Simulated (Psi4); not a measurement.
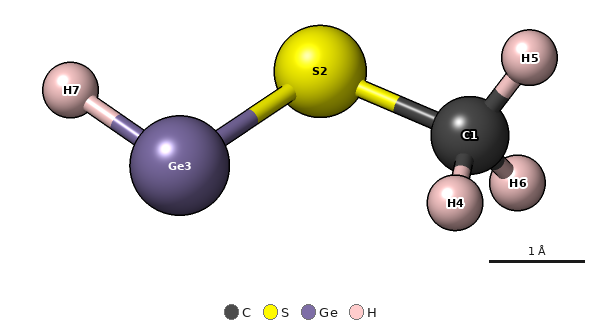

The input geometry (ball-and-stick view, seen at a tilt; atoms are numbered from 1 in the order of the input). Sticks mark near contacts. Bond lengths as drawn: C–H 1.09 Å, C–S 1.81 Å, Ge–H 1.59 Å and Ge–S 2.19 Å.

# CH₄GeS: single-point calculation

- system: CH₄GeS, SMILES C[S][GeH]
- method: wB97M-V/def2-TZVPP, RKS (Psi4 1.11)

The geometry was optimised with PBE0/def2-TZVP.

The input (input.inp):
```
memory 3300 mb

molecule {
  C     -1.57108051     1.42674322    -0.40638560
  S      0.77091377     0.12901160     1.72917499
  Ge     2.50959409    -2.90904440    -0.47800622
  H     -1.55921303     0.42704031    -2.20825836
  H     -1.15638011     3.41885471    -0.72459659
  H     -3.43240405     1.25850091     0.45899558
  H      4.30642128    -3.51483390     1.86240068
  units au
  symmetry c1
}

set {
  basis def2-TZVPP
  scf_type df
  dft_radial_points 99
  dft_spherical_points 590
  dft_vv10_postscf true
}

energy("wb97m-v")
print_variables()
```

Hardware: 2 threads of Intel Xeon (Granite Rapids), 192 GiB of memory available, shared host.

Command:
```bash
psi4 -n 2 input.inp input.out
```

Log:
```
Psi4 1.11 release

   => Loading Basis Set <=

    Name: DEF2-TZVPP
    Role: ORBITAL
    Keyword: BASIS

         ---------------------------------------------------------
                                   SCF
                              RKS Reference
                        2 Threads,   3147 MiB Core
         ---------------------------------------------------------

  ==> Geometry <==

    Molecular point group: c1
    Full point group: C1

    Geometry (in Bohr), charge = 0, multiplicity = 1:

       Center              X                  Y                   Z               Mass
    ------------   -----------------  -----------------  -----------------  -----------------
         C           -3.124917778964     3.003064826931    -0.524964283545    12.000000000000
         S           -0.782923498964     1.705333206931     1.610596306455    31.972071174400
         GE           0.955756821036    -1.332722793069    -0.596584903545    73.921177761000
         H           -3.113050298964     2.003361916931    -2.326837043545     1.007825032230
         H           -2.710217378964     4.995176316931    -0.843175273545     1.007825032230
         H           -4.986241318964     2.834822516931     0.340416896455     1.007825032230
         H            2.752584011036    -1.938512293069     1.743821996455     1.007825032230

  Running in c1 symmetry.

  Rotational constants: A =      0.53839  B =      0.09355  C =      0.08092 [cm^-1]
  Rotational constants: A =  16140.48184  B =   2804.56225  C =   2425.79212 [MHz]
  Nuclear repulsion =  233.566086943935034

  Charge       = 0
  Multiplicity = 1
  Electrons    = 58
  Nalpha       = 29
  Nbeta        = 29

  ==> Algorithm <==

  SCF Algorithm Type is DF.
  DIIS enabled.
  MOM disabled.
  Fractional occupation disabled.
  Guess Type is SAD.
  Energy threshold   = 1.00e-06
  Density threshold  = 1.00e-06
  Integral threshold = 1.00e-12

  ==> Primary Basis <==

  Basis Set: DEF2-TZVPP
    Blend: DEF2-TZVPP
    Number of shells: 65
    Number of basis functions: 177
    Number of Cartesian functions: 199
    Spherical Harmonics?: true
    Max angular momentum: 3

  ==> DFT Potential <==

   => LibXC <=

    Version 7.1.2

   => Composite Functional: WB97M-V <=

    wB97M-V Hyb-GGA Exchange-Correlation Functional

    Deriv               =              1
    GGA                 =           TRUE
    Meta                =           TRUE

    Exchange Hybrid     =           TRUE
    MP2 Hybrid          =          FALSE

   => Exchange-Correlation Functionals <=

    1.0000   wB97M-V exchange-correlation functional

   => Exact (HF) Exchange <=

    0.8500            HF,LR [omega = 0.3000]
    0.1500               HF

   => LibXC Density Thresholds  <==

    XC_HYB_MGGA_XC_WB97M_V:  1.00E-13

   => VV10 Non-Local Parameters <=

    VV10 B              =     6.0000E+00
    VV10 C              =     1.0000E-02

   => Molecular Quadrature <=

    Radial Scheme          =       TREUTLER
    Pruning Scheme         =           NONE
    Nuclear Scheme         =       TREUTLER

    Blocking Scheme        =         OCTREE
    BS radius alpha        =              1
    Pruning alpha          =              1
    Radial Points          =             99
    Spherical Points       =            590
    Total Points           =         385942
    Total Blocks           =           2784
    Max Points             =            256
    Max Functions          =            171
    Weights Tolerance      =       1.00E-15

   => Loading Basis Set <=

    Name: (DEF2-TZVPP AUX)
    Role: JKFIT
    Keyword: DF_BASIS_SCF

  ==> Integral Setup <==

  DFHelper Memory: AOs need 0.370 GiB; user supplied 0.370 GiB.
  SCF_SUBTYPE=INCORE selected. In-core MEM_DF algorithm will be used.
  Using in-core AOs.

  ==> MemDFJK: Density-Fitted J/K Matrices <==

    J tasked:                   Yes
    K tasked:                   Yes
    wK tasked:                  Yes
    Omega:                3.000E-01
    Memory [MiB]:               379
    Algorithm:                 Core
    Schwarz Cutoff:           1E-12
    Mask sparsity (%):       5.0177
    Fitting Condition:        1E-10

   => Auxiliary Basis Set <=

  Basis Set: (DEF2-TZVPP AUX)
    Blend: DEF2-UNIVERSAL-JKFIT
    Number of shells: 147
    Number of basis functions: 541
    Number of Cartesian functions: 695
    Spherical Harmonics?: true
    Max angular momentum: 5

  Cached 50.0% of DFT collocation blocks in 1.750 [GiB].

  Minimum eigenvalue in the overlap matrix is 5.1323134999E-04.
  Reciprocal condition number of the overlap matrix is 7.2330610623E-05.
    Using symmetric orthogonalization.

  ==> Pre-Iterations <==

  SCF Guess: Superposition of Atomic Densities via on-the-fly atomic UHF (no occupation information).

   -------------------------
    Irrep   Nso     Nmo
   -------------------------
     A        177     177
   -------------------------
    Total     177     177
   -------------------------

  VV10: post-SCF option active

  ==> Iterations <==

                           Total Energy        Delta E     RMS |[F,P]|

   @DF-RKS iter SAD: -2511.90687356113222   -2.51191e+03   0.00000e+00
   @DF-RKS iter   1: -2513.95983107758457   -2.05296e+00   1.77610e-02 DIIS/ADIIS
   @DF-RKS iter   2: -2511.08619535877369    2.87364e+00   3.29716e-02 DIIS/ADIIS
   @DF-RKS iter   3: -2515.77318292227756   -4.68699e+00   1.99399e-03 DIIS/ADIIS
   @DF-RKS iter   4: -2515.80393043204595   -3.07475e-02   6.17597e-04 DIIS/ADIIS
   @DF-RKS iter   5: -2515.81006912968815   -6.13870e-03   1.28205e-04 DIIS/ADIIS
   @DF-RKS iter   6: -2515.81054703083055   -4.77901e-04   3.51249e-05 DIIS
   @DF-RKS iter   7: -2515.81064587616811   -9.88453e-05   1.28732e-05 DIIS
   @DF-RKS iter   8: -2515.81066261119486   -1.67350e-05   5.21365e-06 DIIS
   @DF-RKS iter   9: -2515.81066463349953   -2.02230e-06   1.84113e-06 DIIS
   @DF-RKS iter  10: -2515.81066479699803   -1.63498e-07   6.40709e-07 DIIS
  Energy and wave function converged.

  ==> Computing Non-Self-Consistent VV10 Energy Correction <==

  ==> Post-Iterations <==

   Electrons on quadrature grid:
      Ntotal   =   58.0000004702 ; deviation = 4.702e-07

    Orbital Energies [Eh]
    ---------------------

    Doubly Occupied:

       1A   -399.342927     2A    -89.188009     3A    -50.070312
       4A    -44.475995     5A    -44.473739     6A    -44.472635
       7A    -10.373132     8A     -8.116797     9A     -6.402297
      10A     -6.025804    11A     -6.021877    12A     -6.021310
      13A     -4.542317    14A     -4.535222    15A     -4.530955
      16A     -1.335263    17A     -1.333362    18A     -1.329753
      19A     -1.326613    20A     -1.324028    21A     -0.903408
      22A     -0.762863    23A     -0.606883    24A     -0.539400
      25A     -0.537850    26A     -0.457215    27A     -0.395848
      28A     -0.355169    29A     -0.327480

    Virtual:

      30A     -0.016162    31A      0.071626    32A      0.107698
      33A      0.120334    34A      0.149312    35A      0.163311
      36A      0.179255    37A      0.225882    38A      0.227786
      39A      0.246971    40A      0.276964    41A      0.277899
      42A      0.291757    43A      0.321233    44A      0.326307
      45A      0.340580    46A      0.368021    47A      0.384841
      48A      0.423391    49A      0.433064    50A      0.451901
      51A      0.455636    52A      0.471756    53A      0.499227
      54A      0.534959    55A      0.537650    56A      0.545956
      57A      0.581762    58A      0.587100    59A      0.605476
      60A      0.657106    61A      0.775309    62A      0.789998
      63A      0.816503    64A      0.831673    65A      0.912550
      66A      0.947961    67A      0.961606    68A      0.971484
      69A      0.976949    70A      0.983633    71A      0.994526
      72A      1.022999    73A      1.039812    74A      1.053728
      75A      1.093236    76A      1.101133    77A      1.157319
      78A      1.166205    79A      1.214073    80A      1.261842
      81A      1.269023    82A      1.307928    83A      1.316640
      84A      1.345679    85A      1.383564    86A      1.389311
      87A      1.412963    88A      1.468168    89A      1.492198
      90A      1.502524    91A      1.563061    92A      1.600338
      93A      1.625096    94A      1.628313    95A      1.646143
      96A      1.722036    97A      1.765344    98A      1.766571
      99A      1.804625   100A      1.875301   101A      1.901173
     102A      1.901362   103A      1.938494   104A      2.079571
     105A      2.112364   106A      2.223484   107A      2.349008
     108A      2.356930   109A      2.415364   110A      2.481130
     111A      2.567301   112A      2.588082   113A      2.611232
     114A      2.676136   115A      2.716718   116A      2.745996
     117A      2.788158   118A      2.849621   119A      2.852458
     120A      2.867083   121A      2.968505   122A      2.984840
     123A      3.049228   124A      3.066232   125A      3.133045
     126A      3.155173   127A      3.289044   128A      3.313549
     129A      3.360470   130A      3.392710   131A      3.490623
     132A      3.498311   133A      3.512992   134A      3.524921
     135A      3.620319   136A      3.622855   137A      3.640810
     138A      3.711434   139A      3.778978   140A      3.818390
     141A      3.861498   142A      3.862667   143A      3.901032
     144A      3.955413   145A      4.000055   146A      4.033693
     147A      4.070604   148A      4.128454   149A      4.183280
     150A      4.199356   151A      4.286309   152A      4.312605
     153A      4.359454   154A      4.572118   155A      4.573734
     156A      4.615995   157A      4.866631   158A      5.070060
     159A      5.085807   160A      5.137260   161A      5.149480
     162A      5.205576   163A      5.305959   164A      5.319390
     165A      5.581404   166A      5.582999   167A      5.869708
     168A      6.878490   169A      6.896513   170A      6.900680
     171A      6.976706   172A      7.151447   173A      9.066055
     174A      9.306906   175A      9.517664   176A     19.304256
     177A     23.592744

    Final Occupation by Irrep:
              A
    DOCC [    29 ]
    NA   [    29 ]
    NB   [    29 ]

  @DF-RKS Final Energy: -2515.57205500445025

   => Energetics <=

    Nuclear Repulsion Energy =            233.5660869439350336
    One-Electron Energy =               -3964.1473066315897995
    Two-Electron Energy =                1302.2282640292539782
    DFT Exchange-Correlation Energy =     -87.4573608530950537
    Empirical Dispersion Energy =           0.0000000000000000
    VV10 Nonlocal Energy =                  0.2382615070456742
    Total Energy =                      -2515.5720550044502488

Computation Completed

Properties will be evaluated at   0.000000,   0.000000,   0.000000 [a0]

Properties computed using the SCF density matrix

 Multipole Moments:

 ------------------------------------------------------------------------------------
     Multipole            Electronic (a.u.)      Nuclear  (a.u.)        Total (a.u.)
 ------------------------------------------------------------------------------------

 L = 1.  Multiply by 2.5417464519 to convert [e a0] to [Debye]
 Dipole X            :          8.4093359           -8.7489894           -0.3396535
 Dipole Y            :        -10.4406153           10.5514394            0.1108241
 Dipole Z            :         -2.8939320            2.4432649           -0.4506671
 Magnitude           :                                                    0.5751064

 ------------------------------------------------------------------------------------

	total time  =         20 seconds =       0.33 minutes

  Variable Map:
  ----------------------------------------------------------------------------
  "CURRENT ENERGY"              =>   -2515.572055004450
  "CURRENT REFERENCE ENERGY"    =>   -2515.572055004450
  "DD SOLVATION ENERGY"         =>       0.000000000000
  "DFT FUNCTIONAL TOTAL ENERGY" =>   -2515.572055004450
  "DFT TOTAL ENERGY"            =>   -2515.572055004450
  "DFT VV10 ENERGY"             =>       0.238261507046
  "DFT XC ENERGY"               =>     -87.457360853095
  "GRID ELECTRONS ALPHA"        =>      29.000000235083
  "GRID ELECTRONS BETA"         =>      29.000000235083
  "GRID ELECTRONS TOTAL"        =>      58.000000470167
  "NUCLEAR REPULSION ENERGY"    =>     233.566086943935
  "ONE-ELECTRON ENERGY"         =>   -3964.147306631590
  "PCM POLARIZATION ENERGY"     =>       0.000000000000
  "PE ENERGY"                   =>       0.000000000000
  "SCF ITERATION ENERGY"        =>   -2515.810664796998
  "SCF ITERATIONS"              =>      10.000000000000
  "SCF TOTAL ENERGY"            =>   -2515.572055004450
  "TWO-ELECTRON ENERGY"         =>    1302.228264029254
  "XC GRID RADIAL POINTS"       =>      99.000000000000
  "XC GRID SPHERICAL POINTS"    =>     590.000000000000
  "XC GRID TOTAL POINTS"        =>  385942.000000000000

  Array Variable Map:
  ----------------------------------------------------------------------------
  "CURRENT DIPOLE"              =>      -0.339653514684 ... -0.450667096396 1 by 3
  "SCF DIPOLE"                  =>      -0.339653514684 ... -0.450667096396 1 by 3
  "SCF TOTAL ENERGIES"          =>   -2511.906873561132 ... -2515.810664796998 1 by 11

    Psi4 run time: 0:00:20.40
```

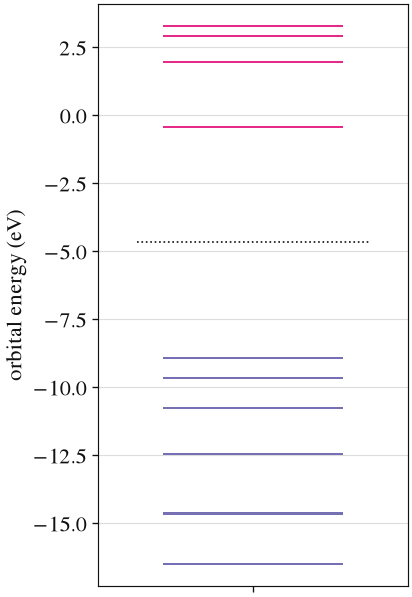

Orbital energies near the frontier; the dotted line parts filled from empty levels, and levels within 0.02 eV of each other stand side by side. Highest filled −8.91 eV, lowest empty −0.44 eV, 8.47 eV apart.

Summary:

```csv
quantity,value
outcome,converged
total energy,−2515.572055 hartree
basis functions,177
HOMO,−8.91 eV
LUMO,−0.44 eV
dipole moment,1.46 D
wall time,22 s (CPU time 75 s)
peak memory,2.5 GiB
```
